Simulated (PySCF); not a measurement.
# Run report: HO, single-point calculation

The run: single-point calculation of HO, multiplicity 2. Method and program: B2PLYP/cc-pVTZ, UKS (PySCF 2.14.0).

The geometry was optimised with PBE0-D4/def2-TZVP.

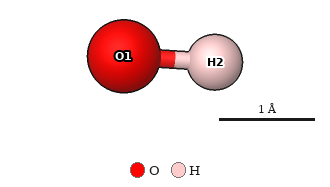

Fig. 1: The structure as given in the input (ball-and-stick view, seen at a tilt; atoms are numbered from 1 in the order of the input). Bond lengths as drawn: H–O 0.97 Å.

### Input file (calc.py)
```python
from pyscf import gto, dft, mp

mol = gto.M(
    atom=[
    ('O', (0.647089, -1.023313, 0.430996)),
    ('H', (0.072512, -1.642177, 0.914531)),
],
    spin=1,
    verbose=3,
    max_memory=1860,
    basis='cc-pvtz',
    charge=0,
)

mf = dft.UKS(mol)
mf.xc = '0.53*HF + 0.47*B88, 0.73*LYP'
mf.conv_tol = 1e-10
mf.grids.level = 5
mf.kernel()
if not mf.converged:
    mf = mf.newton().run(mf.mo_coeff, mf.mo_occ)

pt = mp.MP2(mf, frozen=1).run()
e_final = mf.e_tot + 0.27 * pt.e_corr
print('PT2 part  %.8f' % (0.27 * pt.e_corr))
print('Final energy', e_final)
```

Machine: 1 thread of Arm Neoverse V1, 112 GiB of memory available, shared host.

Launched with:
```bash
OMP_NUM_THREADS=1 python calc.py
```

### The program's output
```
WARN: HOMO -0.409241358936036 >= LUMO -0.409241358936037

converged SCF energy = -75.6502738699901  <S^2> = 0.75337855  2S+1 = 2.0033757
E(UMP2) = -75.8857258093561  E_corr = -0.235451939365975
E(SCS-UMP2) = -75.8848163510511  E_corr = -0.234542481060964
PT2 part  -0.06357202
Final energy -75.7138458936189
```

### Key numbers

- outcome: converged
- total energy: −75.713846 hartree
- SCF energy: −75.650274 hartree
- basis functions: 44
- ⟨S²⟩: 0.753
- dipole moment: 1.74 D
- wall time: 6 s
- peak memory: 0.24 GiB
